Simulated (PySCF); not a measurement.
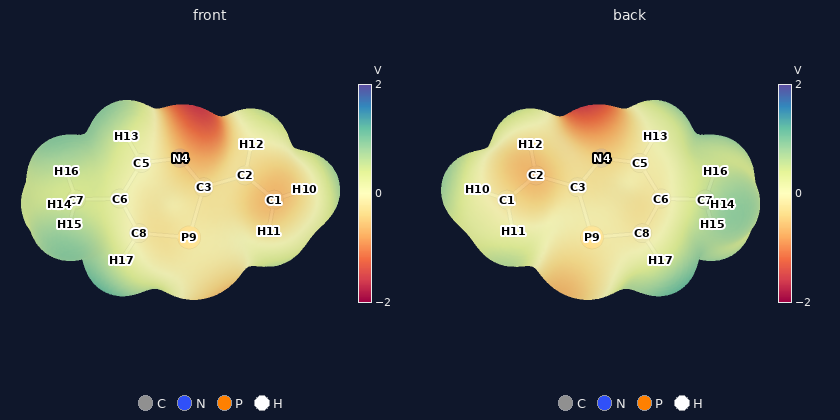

*C₇H₈NP (SMILES C=Cc1ncc(C)cp1). The molecular electrostatic potential painted on the density surface at 0.002 e/bohr³, seen from the front and from behind; the colour scale runs from red (negative) to blue (positive).*

Geometry: GFN2-xTB.

These are results of wB97X-D/def2-SVPD, SCF density, gas phase (PySCF), not measurements.

```xyz
17

C     3.6219   -0.6118   -0.4625
C     2.7145    0.2073    0.0565
C     1.2730    0.0554   -0.0893
N     0.5546    0.9854    0.5115
C    -0.7597    1.0170    0.4950
C    -1.5967    0.1017   -0.1403
C    -3.0841    0.2691   -0.0806
C    -1.0566   -0.9651   -0.8392
P     0.6308   -1.3058   -1.0199
H     4.6774   -0.4522   -0.3236
H     3.3359   -1.4733   -1.0467
H     3.0088    1.0687    0.6411
H    -1.1946    1.8488    1.0389
H    -3.4711    0.5242   -1.0671
H    -3.5608   -0.6589    0.2314
H    -3.3602    1.0584    0.6143
H    -1.7400   -1.6569   -1.3210
```

> Describe the electrostatic potential map.

The most negative region (about −1.5 V) lies over N4, the most positive (about +1.1 V) over H17. N4 is a likely acceptor of a hydrogen bond.

> How polar is the molecule by this calculation?

Its dipole moment is 1.93 D.

Timing: the TDDFT wB97X-D/def2-SVPD run behind this (17 atoms in its input) needed 3 min on one thread (processor not recorded).
